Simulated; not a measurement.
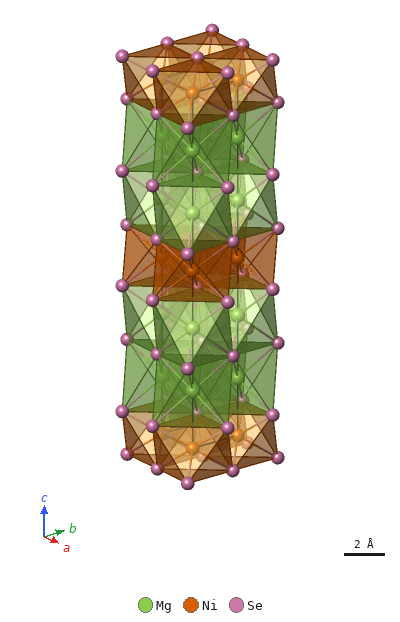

Figure 1. The starting structure (polyhedral view of the cell of the calculation, seen slightly off an axis; polyhedra are completed across the faces of the cell).

**Mg2NiSe3: geometry relaxation (part 1 of 2)**

The run: geometry relaxation of Mg2NiSe3 (12 atoms in the cell). Method and program: DFT PBE, scalar-relativistic, plane waves, PAW, spin-polarised.

The structure was made by a generator, so it may or may not be a known phase. Figures and captions count atoms from 1; the log counts them from 0 in places.

The input
```yaml
crystal:
  lattice:
    - [3.8292238131, 0.0, 0.0]
    - [-1.9146119066, 3.3162050989, 0.0]
    - [0.0, 0.0, 18.3795344388]
  atoms:
    - { symbol: Mg, position: [0.0, 0.0, 0.8382678228] }
    - { symbol: Mg, position: [0.0, 0.0, 0.1617321772] }
    - { symbol: Mg, position: [0.0, 0.0, 0.3382678228] }
    - { symbol: Mg, position: [0.0, 0.0, 0.6617321772] }
    - { symbol: Ni, position: [0.0, 0.0, 0.5], spin: -1.36 }
    - { symbol: Ni, position: [0.0, 0.0, 0.0], spin: -1.36 }
    - { symbol: Se, position: [0.3333333333, 0.6666666667, 0.9271831168], spin: -0.22 }
    - { symbol: Se, position: [0.3333333333, 0.6666666667, 0.5728168832], spin: -0.22 }
    - { symbol: Se, position: [0.6666666667, 0.3333333333, 0.0728168832], spin: -0.22 }
    - { symbol: Se, position: [0.6666666667, 0.3333333333, 0.4271831168], spin: -0.22 }
    - { symbol: Se, position: [0.3333333333, 0.6666666667, 0.25] }
    - { symbol: Se, position: [0.6666666667, 0.3333333333, 0.75] }
basis:
  ecutwfc: 420
kpoints:
  mp_grid: { grid: [12, 12, 2] }
hamiltonian:
  xc: pbe
scf:
  occupations: { method: gaussian, width: 0.1 }
output:
  forces: true
  stress: true
  eigenvalues: true
  populations: true
  write_density: true
  write_potential: true
  elf: true
  volumetric_format: npy
magnetization:
  spin_polarized: true
relax:
  adjacent_minimum: "off"
  f_tol: 0.01
  max_steps: 80
  cell: { stress_tol: 0.05 }
```

Launched with:
```bash
dft run input.yaml --threads 1 --pin off --max-ram 2560MiB --backend cpu --events-out ev --progress --plain --runs-dir out
```

Log
```
Engine: dft, x86_64-unknown-linux-gnu
Pseudopotentials: kind: paw
Pseudopotential: Mg, paw, valence charge 10, recommended cutoff 420 eV (normal), Mg.paw
Pseudopotential: Ni, paw, valence charge 18, recommended cutoff 420 eV (normal), Ni.paw
Pseudopotential: Se, paw, valence charge 16, recommended cutoff 420 eV (normal), Se.paw
Functional definition: PBE
  parameter kappa = 0.804
  parameter beta = 0.06672455060314922
  exchange = pbe_x(kappa = kappa, mu = beta*pi^2/3)
  correlation = pbe_c(beta = beta)
Crystal: 12 atoms, lattice volume = 233.392 Å³
Basis set: ecut = 420 eV, 4549 PW (Γ), exchange–correlation on 54×54×250 points (8 copies of the dense FFT grid, shifted against one another)
Bands: 106, of which v1, the nominal top of the filled ones, is band 86 counted from 1 (85 counted from 0)
Symmetry: 24 space group operations
Space group: P63/mmc (ITA 194), of the structure as read, at distance tolerance 6.2e-5 Å
Magnetic group: BNS 194.263 (UNI 1493), of the structure as read, at distance tolerance 6.2e-5 Å
k-points: 38 of 288
Non-local potential: Mg, projectors of the file, l = 0: 3, l = 1: 2, l = 2: 1
Non-local potential: Ni, projectors of the file, l = 0: 3, l = 1: 2, l = 2: 3, l = 3: 1
Non-local potential: Se, projectors of the file, l = 0: 2, l = 1: 2, l = 2: 3, l = 3: 1
PAW form: soft (Blöchl's): semilocal exchange-correlation on the pseudo side does not see the compensation charge
PAW one-centre angular grid: Mg, 110 points (default); XC on 64 Gauss nodes
PAW one-centre angular grid: Ni, 590 points (default); XC on 64 Gauss nodes
PAW one-centre angular grid: Se, 590 points (default); XC on 64 Gauss nodes
Initial density: superposition of atomic densities (chi_scale 0.1, normalization cell, long waves kept (reshape's long-wave potential 0.50 eV rms))
Starting moments: Σ|m| = 3.6 μB on 6 of 12 sites
Initial wavefunctions: pseudopotential atomic-orbital guess
Functional: x = pbe(κ = 0.804, μ = 0.2195149727645171), c = pbe(β = 0.06672455060314922)
SCF iter   1: F=—  HF=-52197.501754 eV  |F-HF|=—  |Δ(HF+E_count)|=         —  Δρ=5.98e-2 (↑5.98e-2 ↓3.97e-2)  dr2=1.97e1  dr2_m=4.27e-1  M=-3.104 μB ∫|m|=3.147 μB  β_m=0.30  ethr=3.10e-3  ⟨swp⟩=5.8  Hψ=27574  notcnv=0  defer=83
Mixer restart at iter 1: flushing history
preconditioner: auto → Kerker (q_TF=auto, 2.593 Å⁻¹)  [metal: Δε(μ)=0.021 eV  Ē_g=9.083 eV  σ=0.100 eV  W_gap=0.12  n_scr=80 (ndim 8)  ℏωp=19.4 eV  f_vac=0.000  D(μ)=6.51/eV (n_scr^D=54)]
spin=Collinear: Kerker preconditioning applied to the charge; magnetization (m = ρ↑ − ρ↓) channel mixes plain (no charge-response kernel on spin).
SCF iter   2: F=—  HF=-52198.161326 eV  |F-HF|=—  |Δ(HF+E_count)|=   6.60e-1  Δρ=2.60e-2 (↑2.60e-2 ↓1.85e-2)  dr2=6.66e0  dr2_m=1.55e-1  M=-3.318 μB ∫|m|=3.375 μB  β_m=0.38  ethr=3.10e-3  ⟨swp⟩=2.6  Hψ=16065  notcnv=0  defer=937
SCF iter   3: F=—  HF=-52198.260351 eV  |F-HF|=—  |Δ(HF+E_count)|=   9.90e-2  Δρ=1.73e-2 (↑1.73e-2 ↓1.22e-2)  dr2=3.18e0  dr2_m=5.00e-2  M=-3.413 μB ∫|m|=3.498 μB  β_m=0.49  ethr=3.10e-3  ⟨swp⟩=2.0  Hψ=9790  notcnv=0  defer=948
SCF iter   4: F=—  HF=-52198.524672 eV  |F-HF|=—  |Δ(HF+E_count)|=   2.64e-1  Δρ=8.26e-3 (↑8.26e-3 ↓4.68e-3)  dr2=4.77e-1  dr2_m=1.79e-2  M=-3.681 μB ∫|m|=3.822 μB  β_m=0.69  ethr=1.85e-3  ⟨swp⟩=2.3  Hψ=10635  notcnv=0  defer=948
SCF iter   5: F=—  HF=-52198.704265 eV  |F-HF|=—  |Δ(HF+E_count)|=   1.80e-1  Δρ=9.21e-3 (↑9.21e-3 ↓2.22e-3)  dr2=3.70e-1  dr2_m=3.89e-2  M=-3.859 μB ∫|m|=4.015 μB  β_m=0.85  ethr=2.77e-4  ⟨swp⟩=2.1  Hψ=9810  notcnv=0  defer=937
SCF iter   6: F=—  HF=-52198.726197 eV  |F-HF|=—  |Δ(HF+E_count)|=   2.19e-2  Δρ=2.64e-3 (↑2.64e-3 ↓9.41e-4)  dr2=9.40e-2  dr2_m=2.43e-3  M=-3.966 μB ∫|m|=4.144 μB  β_m=0.86  ethr=2.15e-4  ⟨swp⟩=2.0  Hψ=10582  notcnv=0  defer=937
SCF iter   7: F=—  HF=-52198.708719 eV  |F-HF|=—  |Δ(HF+E_count)|=         —  Δρ=1.53e-3 (↑1.53e-3 ↓6.16e-4)  dr2=2.20e-2  dr2_m=1.49e-3  M=-3.965 μB ∫|m|=4.148 μB  β_m=0.86  ethr=5.46e-5  ⟨swp⟩=2.1  Hψ=14382  notcnv=0  defer=937
SCF iter   8: F=—  HF=-52198.709048 eV  |F-HF|=—  |Δ(HF+E_count)|=   3.29e-4  Δρ=6.89e-4 (↑6.89e-4 ↓5.26e-4)  dr2=1.45e-2  dr2_m=4.41e-4  M=-3.960 μB ∫|m|=4.144 μB  β_m=0.93  ethr=1.28e-5  ⟨swp⟩=2.0  Hψ=10095  notcnv=0  defer=938
SCF iter   9: F=—  HF=-52198.706670 eV  |F-HF|=—  |Δ(HF+E_count)|=   2.38e-3  Δρ=5.96e-4 (↑5.96e-4 ↓3.51e-4)  dr2=3.59e-3  dr2_m=3.06e-4  M=-3.960 μB ∫|m|=4.144 μB  β_m=0.68  ethr=8.42e-6  ⟨swp⟩=1.8  Hψ=9123  notcnv=0  defer=948
SCF iter  10: F=—  HF=-52198.705779 eV  |F-HF|=—  |Δ(HF+E_count)|=   8.91e-4  Δρ=2.14e-4 (↑1.48e-4 ↓2.14e-4)  dr2=4.92e-4  dr2_m=8.51e-6  M=-3.958 μB ∫|m|=4.143 μB  β_m=0.95  ethr=2.09e-6  ⟨swp⟩=3.0  Hψ=14421  notcnv=0  defer=960
SCF iter  11: F=—  HF=-52198.705803 eV  |F-HF|=—  |Δ(HF+E_count)|=   2.35e-5  Δρ=9.49e-5 (↑8.58e-5 ↓9.49e-5)  dr2=3.17e-5  dr2_m=1.20e-5  M=-3.956 μB ∫|m|=4.139 μB  β_m=0.84  ethr=2.86e-7  ⟨swp⟩=2.0  Hψ=12155  notcnv=0  defer=965
SCF iter  12: F=—  HF=-52198.705830 eV  |F-HF|=—  |Δ(HF+E_count)|=   2.72e-5  Δρ=1.54e-4 (↑1.54e-4 ↓3.92e-5)  dr2=6.95e-5  dr2_m=9.32e-6  M=-3.957 μB ∫|m|=4.140 μB  β_m=0.84  ethr=1.84e-8  ⟨swp⟩=2.0  Hψ=14594  notcnv=0  defer=964
SCF iter  13: F=—  HF=-52198.705833 eV  |F-HF|=—  |Δ(HF+E_count)|=   2.75e-6  Δρ=6.31e-5 (↑6.31e-5 ↓2.12e-5)  dr2=1.01e-5  dr2_m=1.46e-6  M=-3.957 μB ∫|m|=4.140 μB  β_m=0.80  ethr=1.84e-8  ⟨swp⟩=2.0  Hψ=14614  notcnv=0  defer=964
SCF iter  14: F=—  HF=-52198.705833 eV  |F-HF|=—  |Δ(HF+E_count)|=   5.00e-8  Δρ=1.39e-5 (↑1.39e-5 ↓1.07e-5)  dr2=1.35e-6  dr2_m=2.45e-8  M=-3.957 μB ∫|m|=4.140 μB  β_m=0.90  ethr=5.89e-9  ⟨swp⟩=2.0  Hψ=14239  notcnv=0  defer=964
SCF iter  15: F=—  HF=-52198.705833 eV  |F-HF|=—  |Δ(HF+E_count)|=   3.97e-7  Δρ=8.57e-6 (↑8.57e-6 ↓3.85e-6)  dr2=2.94e-7  dr2_m=2.33e-8  M=-3.957 μB ∫|m|=4.140 μB  β_m=0.84  ethr=7.85e-10  ⟨swp⟩=2.0  Hψ=12163  notcnv=0  defer=964
SCF iter  16: F=—  HF=-52198.705833 eV  |F-HF|=—  |Δ(HF+E_count)|=   4.40e-8  Δρ=6.95e-6 (↑6.95e-6 ↓2.38e-6)  dr2=1.67e-7  dr2_m=1.44e-8  M=-3.957 μB ∫|m|=4.140 μB  β_m=0.88  ethr=1.71e-10  ⟨swp⟩=2.0  Hψ=11465  notcnv=0  defer=964
SCF iter  17: F=—  HF=-52198.705833 eV  |F-HF|=—  |Δ(HF+E_count)|=  9.68e-10  Δρ=2.99e-6 (↑2.99e-6 ↓1.24e-6)  dr2=3.78e-8  dr2_m=1.86e-9  M=-3.957 μB ∫|m|=4.140 μB  β_m=0.79  ethr=9.70e-11  ⟨swp⟩=2.1  Hψ=9391  notcnv=0  defer=964
SCF iter  18: F=-52198.705833 eV  HF=-52198.705833 eV  |F-HF|=2.90e-9  |Δ(HF+E_count)|=   5.53e-9  Δρ=1.45e-6 (↑1.45e-6 ↓2.03e-7)  dr2=4.37e-9  dr2_m=1.20e-9  M=-3.957 μB ∫|m|=4.140 μB  ethr=2.20e-11  ⟨swp⟩=12.5  Hψ=59741  notcnv=0
SCF 1 converged in 18 iterations: F = -52198.705833 eV  dr2 = 4.37e-9
  greatest PAW one-centre occupation: 1.002 electrons in one spin orbital (limit 2), on the Ni atom at site 5 (counted from 0), in its partial waves of l = 1
relax step   1: F+E_penalty+E_count = -52198.70583326 eV  Δ(F+E_penalty+E_count) = +0.000e0 eV  max|allowed force component| = 5.458e-3 eV/Å  Δτ_max = 0.0000 Å  P = -0.021 GPa  Ω = 233.392 Å³  (18 SCF iters, dr2 threshold 1.00e-7 eV, accepted)
Initial density: handed on by an earlier stage of this run
Starting moments: Σ|m| = 3.6 μB on 6 of 12 sites; this step starts from the density that it was given
Initial wavefunctions: pseudopotential atomic-orbital guess (no wavefunctions were taken with the density)
iter 1 solved again at ethr=8.51e-8 eV; its pass at ethr=3.10e-3 eV (dr2=1.46e-4 eV) is discarded
SCF iter   1: F=—  HF=-52198.705853 eV  |F-HF|=—  |Δ(HF+E_count)|=         —  Δρ=6.38e-7 (↑6.38e-7 ↓3.32e-7)  dr2=2.98e-9  dr2_m=2.14e-10  M=-3.957 μB ∫|m|=4.140 μB  β_m=0.65  ethr=8.51e-8  ⟨swp⟩=3.4  Hψ=51438  notcnv=0
eigensolver tolerance schedule: the retry pair's looser diagonalisation over-reported the residual by 49110.10 of it (diagonalisation noise at an unbounded share of the residual, at the tolerance the schedule requests for it); recorded, not acted on — ethr = c·dr2/N_el stays at c = 1.0e-1
preconditioner: auto → Kerker (q_TF=auto, 1.974 Å⁻¹)  [metal: Δε(μ)=0.029 eV  Ē_g=9.580 eV  σ=0.100 eV  W_gap=0.16  n_scr=28 (ndim 8)  ℏωp=19.4 eV  f_vac=0.013  D(μ)=0.86/eV (n_scr^D=4)]
spin=Collinear: Kerker preconditioning applied to the charge; magnetization (m = ρ↑ − ρ↓) channel mixes plain (no charge-response kernel on spin).
SCF iter   2: F=—  HF=-52198.705833 eV  |F-HF|=—  |Δ(HF+E_count)|=   2.01e-5  Δρ=1.14e-6 (↑1.14e-6 ↓3.57e-7)  dr2=3.35e-9  dr2_m=3.86e-10  M=-3.957 μB ∫|m|=4.140 μB  β_m=0.30  ethr=1.73e-12  ⟨swp⟩=3.5  Hψ=20830  notcnv=0
SCF iter   3: F=—  HF=-52198.705833 eV  |F-HF|=—  |Δ(HF+E_count)|=  3.71e-10  Δρ=5.45e-7 (↑5.45e-7 ↓1.66e-7)  dr2=6.30e-10  dr2_m=1.95e-10  M=-3.957 μB ∫|m|=4.140 μB  β_m=0.65  ethr=1.73e-12  ⟨swp⟩=2.0  Hψ=11408  notcnv=0
SCF iter   4: F=—  HF=-52198.705833 eV  |F-HF|=—  |Δ(HF+E_count)|=  3.35e-10  Δρ=4.63e-7 (↑4.63e-7 ↓1.08e-7)  dr2=6.03e-10  dr2_m=7.87e-11  M=-3.957 μB ∫|m|=4.140 μB  β_m=0.82  ethr=1.00e-12  ⟨swp⟩=1.0  Hψ=8056  notcnv=0
SCF iter   5: F=—  HF=-52198.705833 eV  |F-HF|=—  |Δ(HF+E_count)|=  2.84e-10  Δρ=1.04e-7 (↑1.04e-7 ↓4.51e-8)  dr2=7.81e-11  dr2_m=3.33e-12  M=-3.957 μB ∫|m|=4.140 μB  β_m=0.89  ethr=1.00e-12  ⟨swp⟩=2.0  Hψ=9380  notcnv=0
SCF iter   6: F=-52198.705833 eV  HF=-52198.705833 eV  |F-HF|=8.00e-11  |Δ(HF+E_count)|=  3.64e-11  Δρ=1.12e-7 (↑1.12e-7 ↓2.05e-8)  dr2=7.23e-11  dr2_m=6.30e-12  M=-3.957 μB ∫|m|=4.140 μB  ethr=1.00e-12  ⟨swp⟩=4.6  Hψ=35981  notcnv=0
SCF 2 converged in 6 iterations: F = -52198.705833 eV  dr2 = 7.23e-11
relax step   2: F+E_penalty+E_count = -52198.70583326 eV  Δ(F+E_penalty+E_count) = -2.627e-9 eV  max|allowed force component| = 5.453e-3 eV/Å  Δτ_max = 0.0000 Å  P = -0.021 GPa  Ω = 233.392 Å³  stress off target by 3.22e-2 GPa  SCF on the basis re-selected at this cell (its energy is not comparable with the rows above)  (6 SCF iters)
```

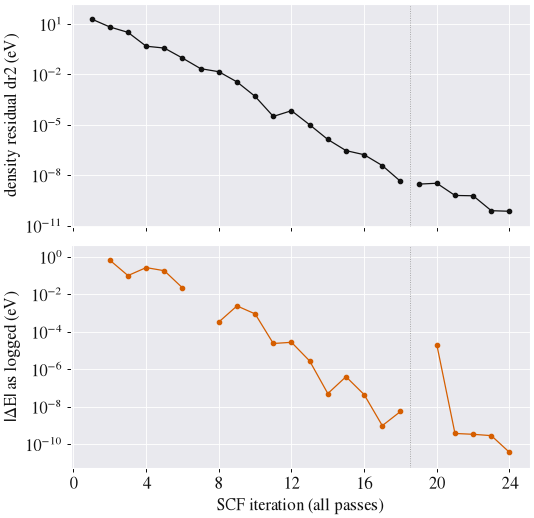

Figure 2. Convergence of the self-consistent field: density residual dr2 and size of the energy change against the SCF iteration. The dotted lines part the SCF passes of the relaxation: geometry steps, rejected trials and re-solves on a re-selected basis. The passes take 18 and 6 iterations.

```
basis re-selected at this cell: Δ(F+E_penalty+E_count) = -2.627e-9 eV, ΔP = +0.000 GPa vs the last step (what re-selecting the basis moved, of the pressure what is left beyond the Pulay correction that the steps carried, after the strain that the cell walked since its last selection, with what the two solves' SCF thresholds leave and, on support functions, any second-order correction that the steps lacked; it is no measure of the basis error at this ecutwfc). This SCF's stress stands 3.22e-2 GPa from its target on what of the cell is left free (relax.cell.stress_tol is 5.00e-2 GPa) and its largest allowed force component is 5.45e-3 eV/Å (relax.f_tol is 1.00e-2 eV/Å): within both
WARN: an SCF from ferrimagnetic starting moments (0.00, 0.00, 0.00, 0.00, 1.36, -1.36, -0.22, -0.22, -0.22, -0.22, 0.00, 0.00 Bohr magnetons, atom by atom) was not made, by what the run has read of turns of its moments that order reads lower: the deck asks for what bars it, or types moments that do (magnetization.spin_polarized, in the input reference, names some of the keys), or the run goes by scf.lower_state_search: light, the default, which as a rule tries one only behind a close that has lost an order of both signs, or on which an open d or half-filled 4f shell of a PAW file has lost a moment that was set nearer to Hund's than to what is left; or, under a Hubbard U, one that names an f shell that the input leaves bare beside given moments, or a larger moment for a shell of low spin that is given one. standard, with a start from the atoms, tries one behind each close (in a relaxation, ahead of its steps or at their end). To set out from that order, type those moments (crystal.atoms[].spin; where shells were raised to Hund's moment, beside crystal.symmetry.detect: false) under scf.lower_state_search: light. The bands of the close that named these starting moments, or of the one ahead of a search that led to it (under cold or Methfessel-Paxton smearing those of the Gaussian ahead of it) read a cost of -27.47 meV for the turn to them, carried on from a small turn (-27.47 by the pairs of d shells alone)
SCF converged after 6 iterations
Magnetization: -3.9570 μB (84.0215 up, 87.9785 down)
Absolute magnetization: 4.0911 μB (∫|ρ↑−ρ↓|, with the PAW one-centre terms)
Spin contamination: 0.0111 ħ² per cell (⟨S²⟩ above its minimum at these occupations)
Per-site moments (μB) at R_I (Å): [(-0.026511738629508445, 1.1311513207475785), (-0.026511738629508702, 1.1311513207475787), (-0.02651173862950864, 1.1311513207475787), (-0.026511738629508508, 1.131151320747579), (-1.2292194250627346, 1.066039730801234), (-1.2292194250627346, 1.0660397308012342), (-0.1968790482319669, 1.0660397308012344), (-0.19687904823196647, 1.066039730801234), (-0.19687904823196697, 1.0660397308012342), (-0.19687904823196703, 1.0660397308012342), (-0.03761933629357708, 1.1311513207475787), (-0.03761933629357736, 1.1311513207475785)]
Free energy (F): -52198.705833 eV
Harris-Foulkes:  -52198.705833 eV  (|F-HF|=8.00e-11)
Internal energy: -52198.701544 eV  (E = F + TS)
E sigma→0 (E₀):  -52198.703689 eV
Entropy (-TS):   -0.004289 eV (-0.357 meV/atom)
Fermi energy:    9.459749 eV
--- Per-component energies (eV) ---
  E_band       = -4332.568229
  E_kinetic    = 1582.076272
  E_local      = -30360.315497  (includes V_loc(G=0)·N_el)
  E_nonlocal   = -1910.425012
  E_hartree    = 13591.389637
  E_xc         = -912.344740
  E_vxc        = -959.641833  (∫ρ·V_xc dr)
  E_paw        = -15907.456519  (= ΣΔE_a)
  E_vpaw       = 132.959966  (= ΣTr[D̂ρ^β])
  E_aug_tail   = -0.002545  (compensation charges beyond the density's cutoff)
  E_ewald      = -18281.623140
  E_smearing   = -0.004289  (= −TS)
  E_closure    = -0.000000  (closes the sum)
  Σ components = -52198.705833   (vs F -52198.705833, Δ=0.00e0)
--- Forces (eV/Å), atoms counted from 1 ---
  atom   1  Mg    -0.00000000    -0.00000000    -0.00477488
  atom   2  Mg    -0.00000000     0.00000000     0.00477488
  atom   3  Mg    -0.00000000     0.00000000    -0.00477488
  atom   4  Mg    -0.00000000    -0.00000000     0.00477488
  atom   5  Ni     0.00000000    -0.00000000     0.00000000
  atom   6  Ni    -0.00000000     0.00000000    -0.00000000
  atom   7  Se    -0.00000000     0.00000000     0.00545318
  atom   8  Se     0.00000000     0.00000000    -0.00545318
  atom   9  Se     0.00000000    -0.00000000    -0.00545318
  atom  10  Se    -0.00000000    -0.00000000     0.00545318
  atom  11  Se     0.00000000     0.00000000     0.00000000
  atom  12  Se    -0.00000000    -0.00000000     0.00000000
  max |Σ_I F_I| component: 2.31e-18 eV/Å
--- Stress (GPa, compression-positive) ---
       -0.032198      -0.000000       0.000000
        0.000000      -0.032198       0.000000
        0.000000       0.000000       0.001810
  P = ⅓ Tr σ = -0.0209 GPa (-0.209 kbar)
--- Band table (eV; the first three rows and the last of 76) ---
```

Time and hardware: the PBE cell relaxation behind this (12 atoms in its input) needed 4.2 min (wall time) on one thread of Intel Xeon Platinum 8488C (Sapphire Rapids), with a peak memory of 1.5 GiB. The host was shared, and the program was a development build.
